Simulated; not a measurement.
System: YB, space group R-3m (No. 166) (cell built by us, not taken from a database).

Starting cell:
```
CELL_PARAMETERS angstrom
1.82749 1.05510 3.30495
-1.82749 1.05510 3.30495
0.00000 -2.11020 3.30495
ATOMIC_POSITIONS crystal
Y 0.50000 0.50000 0.50000
B 0.00000 0.00000 0.00000
```

Computed with an electronic-structure code: elastic stress-strain coefficients at zero temperature from small strains of the given cell, Voigt order xx yy zz yz xz xy, Cartesian axes of the cell vectors; plane waves with PAW datasets, Γ-centred k mesh. Level: PBE, no spin polarisation.

- wave cutoff: 420 eV
- k mesh: 15×15×15
- occupations: Fermi–Dirac
- smearing width: 0.15 eV
- ions: clamped
- strain amplitude: 0.005

What does the calculation give for the stiffness matrix in Voigt order?

Its least eigenvalue is negative (−15.8 GPa), so the crystal is mechanically unstable.

Stiffness matrix C (GPa), Voigt order:
|  | xx | yy | zz | yz | xz | xy |
| --- | --- | --- | --- | --- | --- | --- |
| xx | 100.0 | 72.5 | 79.6 | −38.1 | 0.0 | 0.0 |
| yy | 72.5 | 100.0 | 79.6 | 38.1 | 0.0 | 0.0 |
| zz | 79.6 | 79.6 | 115.4 | 0.0 | 0.0 | 0.0 |
| yz | −38.1 | 38.1 | 0.0 | 51.2 | 0.0 | 0.0 |
| xz | 0.0 | 0.0 | 0.0 | 0.0 | 51.2 | −38.1 |
| xy | 0.0 | 0.0 | 0.0 | 0.0 | −38.1 | 13.8 |

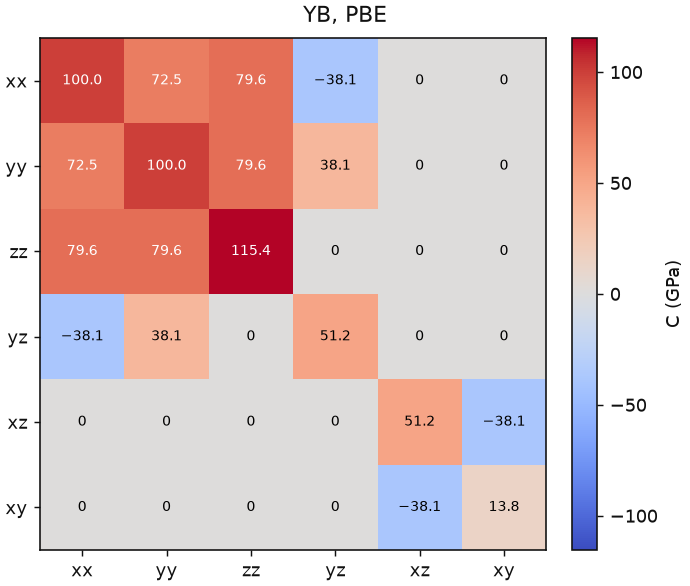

Keep in mind: metal sensitive to the k mesh.

Run time: the PBE elastic-constant run behind this (2 atoms in its input) took 3 min of wall time on one thread (processor not recorded). The program was a development build.
